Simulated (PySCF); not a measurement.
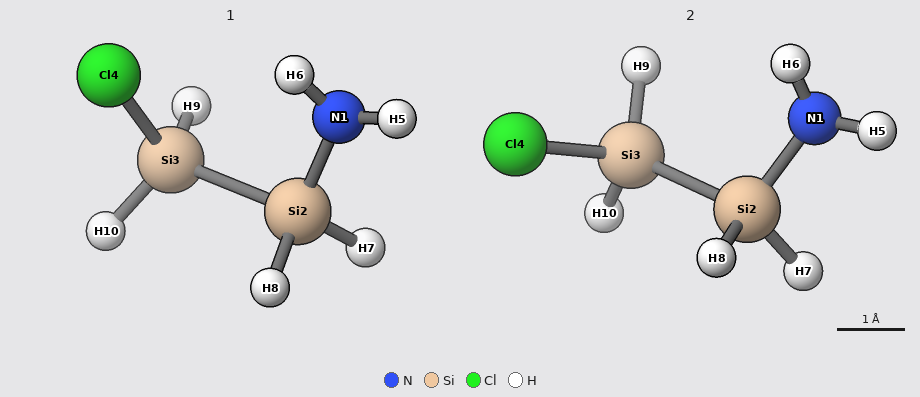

Two geometries of Si₂NH₆Cl, drawn at one scale. One is the start of a relaxation, the other its converged end. Style: ball-and-stick. Shown at a tilt.

Method: PySCF, PBE0-D3(BJ)/def2-SVP geometry optimisation, gas phase. 

**Which geometry has the lower energy?**

Structure 1 is the relaxed one. The start comes from GFN2-xTB. Its atoms were then displaced at random by about 0.01 Å. After 17 geometry steps the energy has fallen by 24.9 kJ/mol. The largest move after the best rigid fit is that of Cl4, 1.32 Å. By element the largest moves are Cl 1.32 Å, H 0.95 Å, N 0.37 Å, Si 0.25 Å. Among the contacts that change: Si2–Si3 2.293 → 2.343 Å, Si2–H7 1.459 → 1.496 Å, Si3–H10 1.460 → 1.493 Å, N1–H6 0.983 → 1.015 Å. Among the angles between lasting bonds that change: Si2–Si3–Cl4 111.7° → 104.2°, N1–Si2–H7 104.5° → 109.9°, Cl4–Si3–H9 102.9° → 107.6°. Among other motions, groups turn about Si2–Si3 by about 60°. Cost: 92 s on 1 thread of Arm Neoverse N1, on a shared host.
